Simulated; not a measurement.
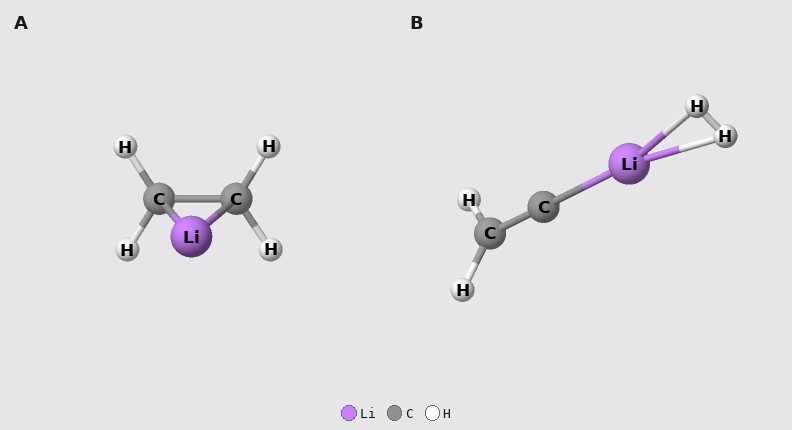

2 stationary structures of one formula. Charge +1, singlet. Geometries: PBE-D4/def2-SVP. Electronic energies: PBE-D4/def2-SVP, without zero-point energy. No frequency run is at hand to confirm each as a minimum. Each is one conformer, not always the lowest.

Which is lowest in energy, and by how much?

A is lowest; B lies 76.8 kcal/mol above it.

Cost: of two timed runs behind this (inputs of 7 atoms), the shorter needed 23 s of wall time and the longer 46 s, on 2 threads of Arm Neoverse V1. The hosts were shared, so the times are rough. The program was a development build.
